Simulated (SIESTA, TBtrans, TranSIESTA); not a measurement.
# Green-function transport: Sb chain with an S atom on top of one atom, part 4 of 4

How does Sb chain with an S atom on top of one atom carry current as the voltage rises? The current runs along the third cell vector; the first and last atoms are layers of the leads.

SIESTA 5.4.2, TranSIESTA 5.4.2 and TBtrans 5.4.2; PBEsol, numerical atomic orbitals (DZP), PseudoDojo norm-conserving files converted to PSML; Green functions with half-infinite leads (the session's first sound run).

So far, transmission at the Fermi level: step 4 (transmission at zero bias, case first run) 1.85; step 6 (bias 0.2 V) 1.85; step 8 (bias 0.4 V) 1.85; step 10 (bias 0.6 V) 1.85; step 12 (bias 0.8 V) 1.84.

## (14) The series together

The series side by side:

| bias (V) | excess charge of the open region (e) |
| --- | --- |
| 0.2 | -9.65e-5 |
| 0.4 | -5.99e-4 |
| 0.6 | -0.00162 |
| 0.8 | -0.00291 |
| 1 | -0.0044 |

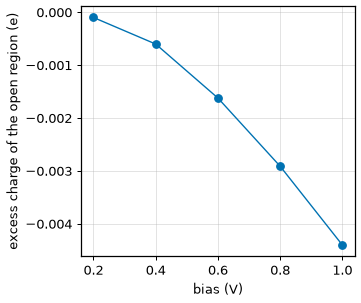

The series as plots.

The runs together. Table of potential energy less that at 0 V by z:

| z (Å) | 0.2 (eV) | 0.4 (eV) | 0.6 (eV) | 0.8 (eV) | 1 (eV) |
| --- | --- | --- | --- | --- | --- |
| 0.0 | 0.1000 | 0.200 | 0.300 | 0.400 | 0.500 |
| 2.5 | 0.0939 | 0.188 | 0.281 | 0.375 | 0.469 |
| 5.0 | 0.0895 | 0.179 | 0.267 | 0.356 | 0.445 |
| 7.5 | 0.0927 | 0.185 | 0.276 | 0.366 | 0.456 |
| 10.0 | 0.0430 | 0.0872 | 0.133 | 0.181 | 0.231 |
| 12.5 | 0.0493 | 0.0971 | 0.144 | 0.192 | 0.242 |
| 15.0 | -1.8e-4 | -0.00310 | -0.00829 | -0.0126 | -0.0151 |
| 17.5 | -0.0492 | -0.101 | -0.157 | -0.215 | -0.276 |
| 20.0 | -0.0395 | -0.0789 | -0.121 | -0.165 | -0.210 |
| 22.5 | -0.0920 | -0.185 | -0.280 | -0.376 | -0.472 |
| 25.0 | -0.0904 | -0.181 | -0.273 | -0.365 | -0.457 |
| 27.5 | -0.0941 | -0.188 | -0.283 | -0.377 | -0.472 |
| 30.0 | -0.100 | -0.200 | -0.300 | -0.400 | -0.500 |

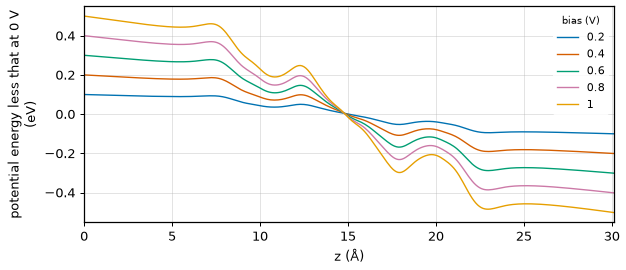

Potential energy less that at 0 V, plotted against z.

## (15) Transmission and current under bias, bias 1 V

This step: PBEsol, numerical atomic orbitals (DZP), PseudoDojo norm-conserving files converted to PSML; open system by non-equilibrium Green functions (TBtrans 5.4.2).

Contents of TBT.fdf:

```
TS.Voltage 1.0 eV
%block TBT.k
  1 0 0 0.0
  0 1 0 0.0
  0 0 1 0.0
%endblock TBT.k
%block TBT.Contour.line
  from -2.0125 eV to 2.0125 eV
  delta 0.025 eV
  method mid-rule
%endblock TBT.Contour.line
TBT.T.Bulk true
TBT.DOS.Gf true
TBT.T.Eig 3
TBT.Elecs.Eta 0.0001 eV
TBT.DOS.A true
TBT.Current.Orb true
%include DEV.fdf
```

Command:

```sh
OMP_NUM_THREADS=1 mpirun -n 2 tbtrans TBT.fdf > main.tbt1.out
```

What it wrote:

```text
[set-up: chosen lines alone; mixer, timer, moment and ruler lines and repeats of a warning are left out throughout]
                           *  WELCOME TO TBtrans  *
reinit: Reading from file TBT.fdf
reinit: System Label: DEV
tbt: Number of transport k-points = 1
tbt: Electronic temperature (reference)             =  300.0000 K
tbt: Voltage                                        =    1.0000 Volts
tbt:           >> Electrodes <<
tbt: >> Left
tbt:   Chemical shift                               =    0.500000 eV
tbt:   Electronic temperature                       =  300.000000 K
[...]
tbt:   Chemical shift                               =   -0.500000 eV
tbt:   Electronic temperature                       =  300.000000 K
tbt:   Electrode self-energy imaginary Eta          =  0.1000E-03 eV
ts:              >> TBtrans contour <<
 Left principal cell is perfect!
 Right principal cell is perfect!
Region (6): [A]-device
  [ 4 -- 9 ]
  [ 1 -- 3 ]
  [ 4 -- 5 ]
  [ 10 -- 12 ]
  [ 8 -- 9 ]
Region (3): [TRI] device region
tbt: [memory] sum of electrode and sparse: 932.145 kB
tbt: Estimated file size of DEV.TBT.nc: 5.353 MB
[...]
Currents (ensure entire Fermi function window):
Left -> Right, V [V] / I [A]:  1.00000     V / 0.685516E-04 A
Left -> Right, V [V] / P [W]:  1.00000     V / -.316563E-04 W
```

Elapsed: 2.4 s, on 2 MPI ranks of Arm Neoverse V1, shared host; peak memory 0.2 GiB.

One spin; bias 1 V. Transmission against energy, zero at the mean Fermi level:

| energy (eV) | transmission |
| --- | --- |
| -2.000 | 0.512 |
| -1.800 | 0.523 |
| -1.600 | 0.809 |
| -1.400 | 0.946 |
| -1.200 | 0.985 |
| -1.075 | 1.75 |
| -1.000 | 1.57 |
| -0.800 | 1.41 |
| -0.600 | 1.36 |
| -0.400 | 1.42 |
| -0.200 | 1.60 |
| 0.000 | 1.82 |
| 0.200 | 1.97 |
| 0.400 | 2.04 |
| 0.600 | 2.07 |
| 0.800 | 2.08 |
| 1.000 | 2.07 |
| 1.200 | 2.04 |
| 1.400 | 1.93 |
| 1.600 | 1.00 |
| 1.800 | 1.000 |
| 2.000 | 1.000 |

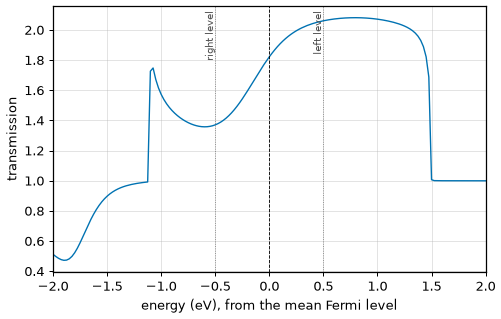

Transmission, plotted against energy.

The current is 137 μA for both spins, so I/V is 1.77 G0. TBtrans prints one spin, half of that. By hand: Landauer's sum over the window from -0.5 to 0.5 eV: T at five even points is 1.37, 1.54, 1.82, 1.99, 2.06, Simpson's rule gives a mean of 1.77, and I ≈ 77.48 µS × 1.77 × 1 V = 137 μA, with sharp Fermi edges.

## (16) Comparing the runs

Results by setting:

| bias (V) | current (A, both spins) |
| --- | --- |
| 0.2 | 2.86e-5 |
| 0.4 | 5.69e-5 |
| 0.6 | 8.44e-5 |
| 0.8 | 1.11e-4 |
| 1 | 1.37e-4 |

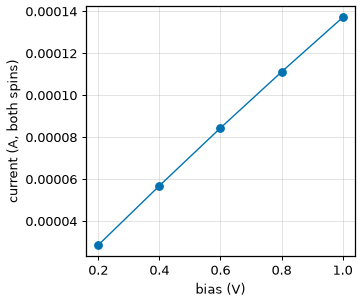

The series as plots.

The runs together. Transmission against energy, zero at the mean Fermi level:

| energy (eV) | 0.2 | 0.4 | 0.6 | 0.8 | 1 |
| --- | --- | --- | --- | --- | --- |
| -2.000 | 0.523 | 0.510 | 0.487 | 0.447 | 0.512 |
| -1.500 | 1.04 | 0.884 | 0.879 | 0.885 | 0.898 |
| -1.000 | 1.43 | 1.44 | 1.46 | 1.49 | 1.57 |
| -0.500 | 1.39 | 1.39 | 1.39 | 1.38 | 1.37 |
| 0.000 | 1.85 | 1.85 | 1.85 | 1.84 | 1.82 |
| 0.500 | 2.06 | 2.06 | 2.06 | 2.06 | 2.06 |
| 0.775 | 2.07 | 2.07 | 2.08 | 2.08 | 2.08 |
| 0.800 | 2.07 | 2.07 | 2.08 | 2.08 | 2.08 |
| 1.000 | 2.07 | 2.07 | 2.07 | 2.07 | 2.07 |
| 1.500 | 2.05 | 2.04 | 2.02 | 1.96 | 1.01 |
| 2.000 | 1.00 | 1.00 | 1.000 | 1.000 | 1.000 |

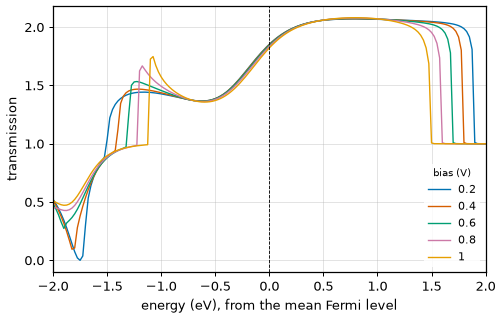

Transmission, plotted against energy.

## (17) The I-V curve

This step: PBEsol, numerical atomic orbitals (DZP), PseudoDojo norm-conserving files converted to PSML; open system by non-equilibrium Green functions (SIESTA post-processed).

The currents of all voltages are gathered, beside the estimate that a fixed zero-bias T(E) would give.

Current through one cell, both spins against bias:

| bias (V) | self-consistent (μA) | from the zero-bias transmission (μA) |
| --- | --- | --- |
| 0.000 | 0 | 0 |
| 0.200 | 28.6 | 28.6 |
| 0.400 | 56.9 | 57.0 |
| 0.600 | 84.4 | 84.8 |
| 0.800 | 111 | 112 |
| 1.000 | 137 | 139 |

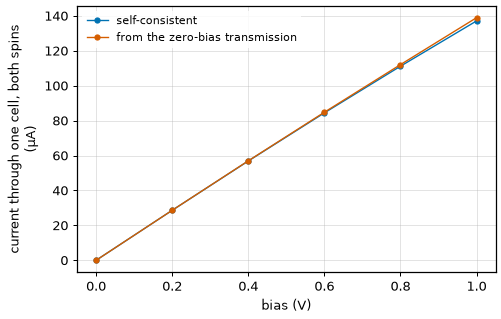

Current through one cell, both spins against bias.

## (18) Self-consistent junction, 0 V: negf = false and bias = [0]

This step: PBEsol, numerical atomic orbitals (DZP), PseudoDojo norm-conserving files converted to PSML; periodic run of the junction (SIESTA 5.4.2).

Changed here: periodic cell. A periodic run needs no contour and no self-energies in its cycle; at zero bias it agrees with the open one where the leads screen well.

Contents of DEV.fdf:

```
SystemLabel DEV
NumberOfAtoms 12
NumberOfSpecies 2
%block ChemicalSpeciesLabel
  1 51 Sb
  2 16 S
%endblock ChemicalSpeciesLabel
LatticeConstant 1.0 Ang
%block LatticeVectors
  9.000000 0.000000 0.000000
  0.000000 9.000000 0.000000
  0.000000 0.000000 30.250000
%endblock LatticeVectors
AtomicCoordinatesFormat Ang
%block AtomicCoordinatesAndAtomicSpecies
  4.500000 4.500000 1.375000 1
  4.500000 4.500000 4.125000 1
  4.500000 4.500000 6.875000 1
  4.500000 4.500000 9.625000 1
  4.500000 4.500000 12.375000 1
  4.500000 4.500000 15.125000 1
  6.727300 4.500000 15.125000 2
  4.500000 4.500000 17.875000 1
  4.500000 4.500000 20.625000 1
  4.500000 4.500000 23.375000 1
  4.500000 4.500000 26.125000 1
  4.500000 4.500000 28.875000 1
%endblock AtomicCoordinatesAndAtomicSpecies
XC.Functional GGA
XC.Authors PBEsol
PAO.BasisSize DZP
PAO.EnergyShift 0.01 Ry
PAO.SplitNorm 0.15
Mesh.Cutoff 250 Ry
ElectronicTemperature 300 K
Spin non-polarized
MaxSCFIterations 200
SCF.MustConverge true
SCF.DM.Tolerance 0.0001
SCF.H.Tolerance 0.001 eV
SCF.Mixer.Method Pulay
SCF.Mixer.Weight 0.1
SCF.Mixer.History 10
WriteMullikenPop 1
%block kgrid.MonkhorstPack
  1 0 0 0.0
  0 1 0 0.0
  0 0 5 0.0
%endblock kgrid.MonkhorstPack
%block TS.Elecs
  Left
  Right
%endblock TS.Elecs
%block TS.Elec.Left
  HS ELEC.TSHS
  chemical-potential Left
  semi-inf-direction -A3
  electrode-position 1
  bulk true
  Eta 0.0001 eV
  Out-of-core true
  tbt.Out-of-core false
%endblock TS.Elec.Left
%block TS.Elec.Right
  HS ELEC.TSHS
  chemical-potential Right
  semi-inf-direction +A3
  electrode-position end -1
  bulk true
  Eta 0.0001 eV
  Out-of-core true
  tbt.Out-of-core false
%endblock TS.Elec.Right
%block TS.ChemPots
  Left
  Right
%endblock TS.ChemPots
%block TS.ChemPot.Left
  mu V/2
  contour.eq
    begin
      C-Left
      T-Left
    end
%endblock TS.ChemPot.Left
%block TS.Contour.C-Left
  part circle
  from -50.0 eV + V/2 to -10 kT + V/2
  points 25
  method g-legendre
%endblock TS.Contour.C-Left
%block TS.Contour.T-Left
  part tail
  from prev to inf
  points 10
  method g-fermi
%endblock TS.Contour.T-Left
%block TS.ChemPot.Right
  mu -V/2
  contour.eq
    begin
      C-Right
      T-Right
    end
%endblock TS.ChemPot.Right
%block TS.Contour.C-Right
  part circle
  from -50.0 eV - V/2 to -10 kT - V/2
  points 25
  method g-legendre
%endblock TS.Contour.C-Right
%block TS.Contour.T-Right
  part tail
  from prev to inf
  points 10
  method g-fermi
%endblock TS.Contour.T-Right
TS.Elecs.Neglect.Principal true
TS.Contours.Eq.Pole 2.5 eV
%block TS.Contours.nEq
  neq
%endblock TS.Contours.nEq
%block TS.Contour.nEq.neq
  part line
  from -|V|/2 - 5 kT to |V|/2 + 5 kT
  delta 0.02 eV
  method mid-rule
%endblock TS.Contour.nEq.neq
SaveElectrostaticPotential true
DM.UseSaveDM true
SolutionMethod diagon
TS.HS.Save true
```

Command:

```sh
OMP_NUM_THREADS=1 mpirun -n 2 siesta DEV.fdf > main.v0.scf0.out
```

What it wrote:

```text
[...]
initatomlists: Number of atoms, orbitals, and projectors:     12   211   216
siesta: k-grid: Number of k-points = 3
Attempting to read DM from file... Failed...
InitMesh: MESH = 90 x 90 x 288 = 2332800
[...]
iscf     Eharris(eV)        E_KS(eV)     FreeEng(eV)     dDmax    Ef(eV) dHmax(eV)
[...]
scf:   13   -27441.802139   -27441.802258   -27441.824753  0.001457 -4.344699  0.038449
   scf:   14   -27441.802346   -27441.802307   -27441.824786  0.000479 -4.344614  0.021378
   scf:   15   -27441.802377   -27441.802348   -27441.824800  0.000692 -4.344514  0.000615
   scf:   16   -27441.802350   -27441.802349   -27441.824800  0.000023 -4.344454  0.000507
[...]
SCF Convergence by DM+H criterion
max |DM_out - DM_in|         :     0.0000230294
max |H_out - H_in|      (eV) :     0.0005068992
SCF cycle converged after 16 iterations
siesta:         Total =  -27441.802349
siesta:         Fermi =      -4.344454
dhscf: Vacuum level (max, mean) =    0.277004    0.082377 eV
Job completed
```

It took 25 s on 2 MPI ranks; peak memory 0.68 GiB.

Numbers from this step:

| Item | Value |
| --- | --- |
| free energy | -27441.8248 eV |
| Fermi energy | -4.344 eV |
| lead step | -0.01656 eV |

Counted from each run's Fermi level, the end layer's on-site energies lie 0.017 eV from those of the bulk electrode, a small step on average. The largest force on an atom between the electrode layers is 1.8 eV/Å, so this geometry lies well off its minimum at this level.

## (19) T(E) at 0 V: negf = false and bias = [0]

This step: PBEsol, numerical atomic orbitals (DZP), PseudoDojo norm-conserving files converted to PSML; Hamiltonian of the periodic cell between leads' self-energies (TBtrans 5.4.2).

TBT.fdf: that of step 15 with these lines changed.

```diff
@@ -1,2 +1,3 @@
-TS.Voltage 1.0 eV
+TS.Voltage 0 eV
+TBT.HS DEV.TSHS
 %block TBT.k
```

Command:

```sh
OMP_NUM_THREADS=1 mpirun -n 2 tbtrans TBT.fdf > main.v0.tbt0.out
```

What it wrote:

```text
[set-up: chosen lines alone; mixer, timer, moment and ruler lines and repeats of a warning are left out throughout]
                           *  WELCOME TO TBtrans  *
reinit: Reading from file TBT.fdf
reinit: System Label: DEV
tbt: Number of transport k-points = 1
tbt: Electronic temperature (reference)             =  300.0000 K
tbt: No applied bias
tbt:           >> Electrodes <<
tbt: >> Left
tbt:   Chemical shift                               =    0.000000 eV
tbt:   Electronic temperature                       =  300.000000 K
[...]
tbt:   Chemical shift                               =    0.000000 eV
tbt:   Electronic temperature                       =  300.000000 K
tbt:   Electrode self-energy imaginary Eta          =  0.1000E-03 eV
ts:              >> TBtrans contour <<
 Left principal cell is perfect!
 Right principal cell is perfect!
Region (6): [A]-device
  [ 4 -- 9 ]
  [ 1 -- 3 ]
  [ 4 -- 5 ]
  [ 10 -- 12 ]
  [ 8 -- 9 ]
Region (3): [TRI] device region
tbt: [memory] sum of electrode and sparse: 932.145 kB
tbt: Estimated file size of DEV.TBT.nc: 5.353 MB
[...]
Currents (ensure entire Fermi function window):
Left -> Right, V [V] / I [A]:  0.00000     V /  0.00000     A
Left -> Right, V [V] / P [W]:  0.00000     V /  0.00000     W
```

It took 2.5 s on 2 MPI ranks; peak memory 0.2 GiB.

Numbers from this step:

* transmission at the Fermi level: 1.900
* conductance: 1.897 G₀
* thermopower: -3.158 μV/K

One spin. Transmission against energy, zero at the Fermi level:

| energy (eV) | transmission |
| --- | --- |
| -2.000 | 0.480 |
| -1.800 | 0.0240 |
| -1.600 | 0.895 |
| -1.400 | 1.38 |
| -1.200 | 1.42 |
| -1.000 | 1.40 |
| -0.800 | 1.36 |
| -0.600 | 1.35 |
| -0.400 | 1.46 |
| -0.200 | 1.69 |
| 0.000 | 1.90 |
| 0.200 | 2.02 |
| 0.400 | 2.06 |
| 0.600 | 2.07 |
| 0.650 | 2.07 |
| 0.800 | 2.07 |
| 1.000 | 2.07 |
| 1.200 | 2.06 |
| 1.400 | 2.05 |
| 1.600 | 2.04 |
| 1.800 | 1.99 |
| 2.000 | 1.000 |

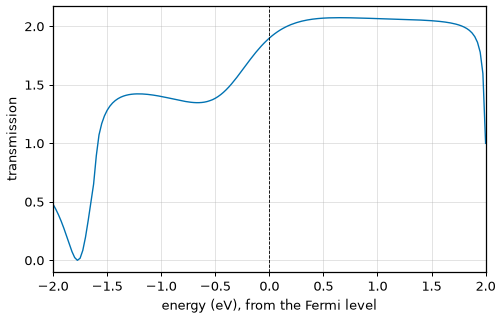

Transmission, plotted against energy.

The conductance is 1.90 G0, 2.4 % over that of the case first run. The largest eigenchannels at the Fermi level pass 1.00, 0.61 and 0.29.

## (20) What came out

```
conductance, first run     : 1.85 G₀
conductance, periodic cell : 1.90 G₀
current at 1 V, first run  : 137 μA
```

The junction conducts 1.85 G0 at zero bias and carries 137 μA at 1 V. In the case first run the junction passes 62 % of what the lead's channels allow. At 1 V the self-consistent current is 0.99 times what the zero-bias transmission gives. The geometry stands as built, unrelaxed; at zero bias the first case bears forces up to 1.9 eV/Å on atoms away from the electrode layers. The leads are evenly spaced chains of single atoms, an idealisation: real ones can dimerise or buckle, and some carry moments. Of the session's 17 records, 1 is not shown: repeated electrode runs and relaxations, cycles of the same form as earlier ones, some side tests of settings, or summaries that rest on unsound runs.

[Logs are printed without paths, hosts, clocks, repeated set-up lines and the standing remarks that a program may print on its own settings, such as how far it seeks lower states.]

[Hosts, paths, dates, database ids (printed as entryN), source tags and the programs' standing remarks are cut or masked in the printed files.]

[The hand estimate by Mott's formula is printed only where it lies within 25 % of the full integral.]
